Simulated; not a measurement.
**Run report: GeBH4Br, nudged elastic band**

System: GeBH4Br.
Method: RKS B3LYP/def2-SVP.

One setting was made poor on purpose. It belongs to a series of runs on one base structure; here: band between the two ends. Figures and captions count atoms from 1; the log counts them from 0 in places.

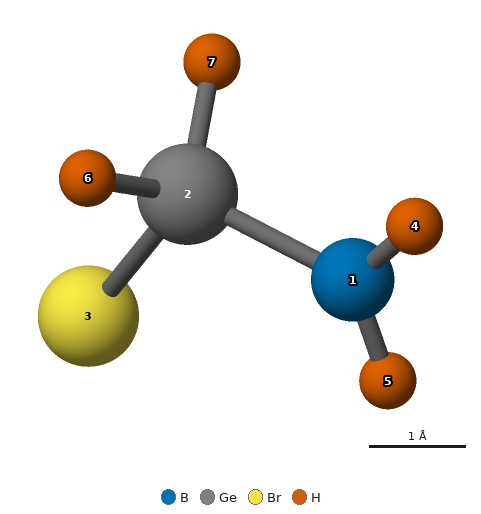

**Figure 1.** The starting structure (ball-and-stick view, seen at a tilt; atoms are numbered from 1 in the order of the input). Sticks mark near contacts.

### Input
```yaml
crystal:
  periodic: [false, false, false]
  atoms:
    - { symbol: B, position_ang: [-1.071116, -0.120156, -0.73162] }
    - { symbol: Ge, position_ang: [0.618215, -0.113518, 0.460385] }
    - { symbol: Br, position_ang: [1.666284, 1.989811, 0.460238] }
    - { symbol: H, position_ang: [-1.696612, -1.144987, -0.841999] }
    - { symbol: H, position_ang: [-1.439306, 0.866823, -1.30963] }
    - { symbol: H, position_ang: [0.296466, -0.427489, 1.938258] }
    - { symbol: H, position_ang: [1.68717, -1.118584, -0.021333] }
basis:
  gaussian: { orbitals: def2-SVP }
hamiltonian:
  xc: b3lyp
neb:
  order_check: false
  images: 7
  f_tol: 0.5
  max_iterations: 60
  final_atoms:
    - { symbol: B, position_ang: [-1.00184088, -0.18451142, -0.47322611] }
    - { symbol: Ge, position_ang: [0.56450722, 0.05696926, 0.75523557] }
    - { symbol: Br, position_ang: [1.92813228, 1.94827463, 0.76980184] }
    - { symbol: H, position_ang: [-1.5439182, -1.23939919, -0.25376463] }
    - { symbol: H, position_ang: [-1.57068285, 0.8102999, -0.83228405] }
    - { symbol: H, position_ang: [0.10568186, -0.38439777, -1.10936647] }
    - { symbol: H, position_ang: [1.57922158, -1.07533542, 1.09790285] }
  initial_path:
    images:
      - { positions_ang: [[-1.071116, -0.120156, -0.73162], [0.618215, -0.113518, 0.460385], [1.666284, 1.989811, 0.460238], [-1.696612, -1.144987, -0.841999], [-1.439306, 0.866823, -1.30963], [0.296466, -0.427489, 1.938258], [1.68717, -1.118584, -0.021333]] }
      - { positions_ang: [[-1.02791008, -0.12881378, -0.65156609], [0.66325342, -0.09456777, 0.49014266], [1.67877486, 2.01127758, 0.42261623], [-1.65137104, -1.13173025, -0.73782503], [-1.41203385, 0.85713685, -1.24002714], [0.09663737, -0.4659454, 1.68290043], [1.71375032, -1.11545724, -0.01194206]] }
      - { positions_ang: [[-0.98470416, -0.13747155, -0.57151218], [0.70829183, -0.07561753, 0.51990032], [1.69126572, 2.03274416, 0.38499446], [-1.60613007, -1.11847351, -0.63365106], [-1.3847617, 0.8474507, -1.17042428], [-0.10319126, -0.5044018, 1.42754285], [1.74033063, -1.11233047, -0.00255111]] }
      - { positions_ang: [[-0.94149824, -0.14612933, -0.49145827], [0.75333025, -0.0566673, 0.54965798], [1.70375658, 2.05421074, 0.34737269], [-1.56088911, -1.10521676, -0.52947708], [-1.35748955, 0.83776456, -1.10082142], [-0.30301989, -0.5428582, 1.17218528], [1.76691095, -1.10920371, 0.00683983]] }
      - { positions_ang: [[-0.89829232, -0.1547871, -0.41140437], [0.79836867, -0.03771706, 0.57941564], [1.71624743, 2.07567732, 0.30975092], [-1.51564814, -1.09196001, -0.42530311], [-1.33021739, 0.82807841, -1.03121857], [-0.50284851, -0.5813146, 0.9168277], [1.79349127, -1.10607694, 0.01623077]] }
      - { positions_ang: [[-0.92417946, -0.16221818, -0.4268598], [0.73990331, -0.01404548, 0.62337063], [1.76921865, 2.04382665, 0.42476365], [-1.52271566, -1.12881981, -0.38241849], [-1.39033376, 0.82363378, -0.98148494], [-0.35071592, -0.5320854, 0.41027916], [1.73992385, -1.09839156, 0.28664879]] }
      - { positions_ang: [[-0.9500666, -0.16964926, -0.44231524], [0.68143794, 0.0096261, 0.66732561], [1.82218986, 2.01197597, 0.53977638], [-1.52978317, -1.1656796, -0.33953387], [-1.45045012, 0.81918916, -0.93175131], [-0.19858333, -0.48285619, -0.09626938], [1.68635642, -1.09070618, 0.55706681]] }
      - { positions_ang: [[-0.97595374, -0.17708034, -0.45777067], [0.62297258, 0.03329768, 0.71128059], [1.87516107, 1.9801253, 0.65478911], [-1.53685069, -1.20253939, -0.29664925], [-1.51056649, 0.81474453, -0.88201768], [-0.04645073, -0.43362698, -0.60281792], [1.632789, -1.0830208, 0.82748483]] }
      - { positions_ang: [[-1.00184088, -0.18451142, -0.47322611], [0.56450722, 0.05696926, 0.75523557], [1.92813228, 1.94827463, 0.76980184], [-1.5439182, -1.23939919, -0.25376463], [-1.57068285, 0.8102999, -0.83228405], [0.10568186, -0.38439777, -1.10936647], [1.57922158, -1.07533542, 1.09790285]] }
```

Run on 2 threads of Arm Neoverse V2, 24 GiB of memory available, shared host.

Launch command:
```bash
dft run input.yaml --threads 2 --pin off --max-ram 3072MiB --backend cpu --events-out ev --progress --plain --runs-dir out
```

### What the program printed
```
Engine: dft, aarch64-unknown-linux-gnu
Functional definition: B3LYP
  parameter a0 = 0.2
  parameter ax = 0.72
  parameter ac = 0.81
  exchange = (1 - a0 - ax)*slater_x + ax*b88_x + a0*exact_x
  correlation = (1 - ac)*vwn_rpa_c + ac*lyp_c
1048 factors; integrals over basis functions are off by at most 3.3e-4 eV
mean field evaluation 1: about -127291.1068 eV, gradient 2.1e1 eV
mean field evaluation 2: about -127291.3754 eV, gradient 2.0e1 eV
mean field evaluation 4: about -127292.0183 eV, gradient 6.6e-1 eV
mean field evaluation 8: about -127292.0255 eV, gradient 9.9e-3 eV
mean field -127292.02550155 eV, -4677.8956555480 hartree, gradient 1.0e-5 eV, S^2 0.000000; 0 other end points of the search recorded, 0 dependent functions left out
the calculation of the forces begins
reference -127292.02575841 eV, -4677.8956649877 hartree; 38, 38 occupied and 60, 60 virtual orbitals, 1048 factors
1048 factors; integrals over basis functions are off by at most 8.1e-4 eV
mean field evaluation 16: about -127281.1795 eV, gradient 5.5e1 eV
mean field -127292.16133449 eV, -4677.9006473167 hartree, gradient 4.1e-5 eV, S^2 0.000000; 0 other end points of the search recorded, 0 dependent functions left out
[... from here on the field's lines of each further geometry are left out, up to the last ...]
NEB iter   1: max|band force component| = 1.504e1 eV/Å  barrier→ = 5.7818 eV  barrier← = 5.9176 eV  Δτ_max = 0.1978 Å  (225 SCF iters)
NEB iter   2: max|band force component| = 5.019e0 eV/Å  barrier→ = 3.4395 eV  barrier← = 3.5753 eV  Δτ_max = 0.2000 Å  (211 SCF iters)
NEB iter   3: max|band force component| = 2.593e0 eV/Å  barrier→ = 2.4066 eV  barrier← = 2.5424 eV  Δτ_max = 0.2000 Å  (206 SCF iters)
NEB iter   4: max|band force component| = 1.517e0 eV/Å  barrier→ = 2.4683 eV  barrier← = 2.6041 eV  Δτ_max = 0.2000 Å  (200 SCF iters)
NEB iter   5: max|band force component| = 9.446e-1 eV/Å  barrier→ = 2.3907 eV  barrier← = 2.5266 eV  Δτ_max = 0.2000 Å  (203 SCF iters)
NEB iter   6: max|band force component| = 4.233e0 eV/Å  barrier→ = 1.9436 eV  barrier← = 2.0794 eV  Δτ_max = 0.0995 Å  (208 SCF iters)
NEB iter   7: max|band force component| = 1.021e0 eV/Å  barrier→ = 1.9437 eV  barrier← = 2.0795 eV  Δτ_max = 0.1940 Å  (194 SCF iters)
NEB iter   8: max|band force component| = 1.028e0 eV/Å  barrier→ = 2.1477 eV  barrier← = 2.2836 eV  Δτ_max = 0.1008 Å  (199 SCF iters)
NEB iter   9: max|band force component| = 6.560e-1 eV/Å  barrier→ = 2.3642 eV  barrier← = 2.5001 eV  CI = image 4  Δτ_max = 0.2000 Å  (196 SCF iters)
the calculation of the forces begins
reference -127291.89928545 eV, -4677.8910171920 hartree; 38, 38 occupied and 60, 60 virtual orbitals, 1048 factors
1048 factors; integrals over basis functions are off by at most 1.0e-3 eV
mean field evaluation 672: about -127289.7356 eV, gradient 5.3e-2 eV
mean field -127289.73565284 eV, -4677.8115051603 hartree, gradient 7.6e-6 eV, S^2 0.000000; 1 other end points of the search recorded, 0 dependent functions left out
the calculation of the forces begins
reference -127289.73589643 eV, -4677.8115141118 hartree; 38, 38 occupied and 60, 60 virtual orbitals, 1048 factors
NEB iter  10: max|band force component| = 4.275e-1 eV/Å  barrier→ = 2.2898 eV  barrier← = 2.4257 eV  CI = image 4  Δτ_max = 0.0000 Å  (384 SCF iters)
```

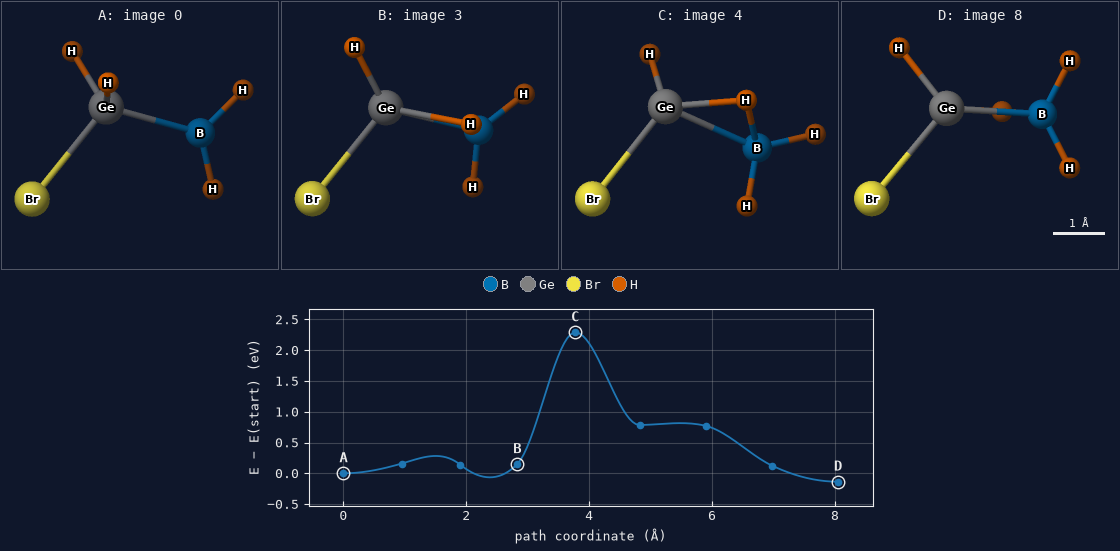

**Figure 2.** Images of the last band (counted from 0; ball-and-stick, seen on its broad side) above the energy along the path; the line is a cubic interpolation that uses the forces. The highest image is number 4, 2.290 eV above the start and 2.426 eV above the end (the climbing image); the end lies 0.136 eV below the start. The path is 8.05 Å long. The band converged in 10 iterations.

```
Total energy: -127289.73589643 eV, -4677.8115141118 hartree
Atom 0 at    -0.844750    -0.287050    -0.489914 Å, force    -0.248669     0.256403     0.199121 eV/Å
Atom 1 at     0.920790     0.017441     0.716422 Å, force     0.005216    -0.383154     0.025773 eV/Å
Atom 2 at     1.607684     2.159784     0.082968 Å, force    -0.105463     0.016722     0.021340 eV/Å
Atom 3 at    -1.752227    -1.062828    -0.687037 Å, force     0.284368    -0.169034    -0.032084 eV/Å
Atom 4 at    -1.127143     0.875098    -0.655906 Å, force     0.030784    -0.011611    -0.140068 eV/Å
Atom 5 at    -0.550745    -0.674040     0.846549 Å, force     0.145282     0.296573    -0.016311 eV/Å
Atom 6 at     1.807492    -1.096504     0.141217 Å, force    -0.111519    -0.005900    -0.057772 eV/Å
Dipole moment:    -0.066530    -0.266205     0.057095 e Å
this run last wrote the band of iteration 10 to [file]
```

### The last band as extended XYZ (Å, eV, eV/Å)
```
7
Properties=species:S:1:pos:R:3:forces:R:3 image=0 energy=-127292.02550
B    -1.0711   -0.1202   -0.7316    0.0011   0.0034  -0.0006
Ge    0.6182   -0.1135    0.4604   -0.0181  -0.0024  -0.0118
Br    1.6663    1.9898    0.4602    0.0096   0.0171   0.0021
H    -1.6966   -1.1450   -0.8420    0.0056  -0.0018   0.0059
H    -1.4393    0.8668   -1.3096   -0.0069   0.0031  -0.0059
H     0.2965   -0.4275    1.9383   -0.0056  -0.0040   0.0175
H     1.6872   -1.1186   -0.0213    0.0144  -0.0154  -0.0073
7
Properties=species:S:1:pos:R:3:forces:R:3 image=1 energy=-127291.86592
B    -1.0377   -0.1206   -0.7630   -0.1251  -0.0733   0.2031
Ge    0.7039   -0.0411    0.2712    0.0043  -0.0905   0.1706
Br    1.9553    1.9242    0.4373   -0.0288   0.0739  -0.0541
H    -1.4236   -1.2493   -0.9419   -0.0748   0.0498  -0.1882
H    -1.7852    0.8147   -0.8316    0.0229   0.0586  -0.2313
H    -0.0677   -0.2046    1.6225    0.1484  -0.0156   0.1521
H     1.7162   -1.1915    0.1598    0.0532  -0.0027  -0.0522
7
Properties=species:S:1:pos:R:3:forces:R:3 image=2 energy=-127291.88740
B    -1.0289   -0.1556   -0.4389   -0.0678  -0.0360   0.3089
Ge    0.8769    0.0055   -0.0722    0.3311  -0.0006  -0.4458
Br    2.0203    1.9417    0.4959    0.0396   0.0437   0.0938
H    -1.3228   -1.2992   -0.6957    0.0658   0.0177   0.2506
H    -1.7560    0.7699   -0.6920    0.1658   0.0313   0.3069
H    -0.4901   -0.1415    1.0283   -0.6173  -0.0768  -0.6898
H     1.7617   -1.1889    0.3290    0.0828   0.0207   0.1754
7
Properties=species:S:1:pos:R:3:forces:R:3 image=3 energy=-127291.87745
B    -0.9829   -0.2371   -0.3543   -0.0165   0.0719   0.2287
Ge    0.9436   -0.0892   -0.0070   -0.1456  -0.1931  -1.2541
Br    1.7088    2.0948    0.2065    0.1710  -0.1297   0.3114
H    -1.6312   -1.1706   -0.7423    0.2695  -0.1815  -0.0924
H    -1.2897    0.9049   -0.5573   -0.3292   0.0723   0.1682
H    -0.6831   -0.4800    0.9161   -0.2019   0.3226   0.1366
H     1.9955   -1.0909    0.4926    0.2529   0.0375   0.5015
7
Properties=species:S:1:pos:R:3:forces:R:3 image=4 energy=-127289.73565
B    -0.8448   -0.2871   -0.4899   -0.2487   0.2564   0.1991
Ge    0.9208    0.0174    0.7164    0.0052  -0.3832   0.0258
Br    1.6077    2.1598    0.0830   -0.1055   0.0167   0.0213
H    -1.7522   -1.0628   -0.6870    0.2844  -0.1690  -0.0321
H    -1.1271    0.8751   -0.6559    0.0308  -0.0116  -0.1401
H    -0.5507   -0.6740    0.8465    0.1453   0.2966  -0.0163
H     1.8075   -1.0965    0.1412   -0.1115  -0.0059  -0.0578
7
Properties=species:S:1:pos:R:3:forces:R:3 image=5 energy=-127291.24101
B    -1.2154   -0.3622   -0.4463   -0.3791  -0.1397  -0.3318
Ge    1.2971    0.0851    1.3515    0.1431  -0.0498   0.0743
Br    1.8419    2.1096    0.2393   -0.0193   0.2366  -0.0105
H    -1.9802   -1.1630   -0.9425    0.2208   0.0707   0.1801
H    -1.1370    0.7481   -0.8880    0.1080   0.0447   0.0727
H    -0.5807   -0.7106    0.5292   -0.0328   0.0266   0.0151
H     1.8354   -0.7750    0.1111   -0.0407  -0.1891   0.0001
7
Properties=species:S:1:pos:R:3:forces:R:3 image=6 energy=-127291.25462
B    -1.1326   -0.3959   -0.4818   -0.1149   0.2183  -0.4192
Ge    0.8681    0.1089    1.2128    0.1345   0.2179  -0.0208
Br    1.7252    2.2149    0.4398   -0.0833  -0.0977   0.0511
H    -2.1788   -0.9243   -0.7566    0.0425  -0.0861   0.3117
H    -0.9724    0.7620   -0.7405    0.0236   0.1005   0.0940
H    -0.2077   -1.0829   -0.1311    0.0899  -0.3021  -0.1575
H     1.9594   -0.7509    0.4118   -0.0922  -0.0509   0.1406
7
Properties=species:S:1:pos:R:3:forces:R:3 image=7 energy=-127291.89904
B    -1.0088   -0.2623   -0.4106   -0.0677  -0.0069  -0.0096
Ge    0.6058   -0.0096    0.8516   -0.0411   0.0426  -0.0785
Br    1.6313    2.0980    0.6900   -0.0038  -0.0316   0.0166
H    -1.9577   -1.0017   -0.3890    0.1098  -0.0349   0.2954
H    -1.1169    0.8826   -0.7597   -0.0839   0.0578  -0.0674
H     0.0231   -0.8729   -0.7962    0.1289   0.0980  -0.3677
H     1.8845   -0.9020    0.7682   -0.0422  -0.1250   0.2114
7
Properties=species:S:1:pos:R:3:forces:R:3 image=8 energy=-127292.16133
B    -1.0018   -0.1845   -0.4732   -0.0047  -0.0038  -0.0045
Ge    0.5645    0.0570    0.7552    0.0061   0.0019   0.0076
Br    1.9281    1.9483    0.7698    0.0008   0.0002  -0.0014
H    -1.5439   -1.2394   -0.2538   -0.0020   0.0009  -0.0019
H    -1.5707    0.8103   -0.8323   -0.0012  -0.0002   0.0005
H     0.1057   -0.3844   -1.1094    0.0018   0.0010   0.0010
H     1.5792   -1.0753    1.0979   -0.0009   0.0000  -0.0014
```

### Key numbers

- outcome: converged
- highest image above the start: 2.290 eV
- highest image above the end: 2.426 eV
- wall time: 2.6 min (CPU time 4.8 min)
- peak memory: 0.23 GiB

### Remarks

A deliberately poor setting: loose force. Whether the highest image is a saddle point, and of what order, was not checked.
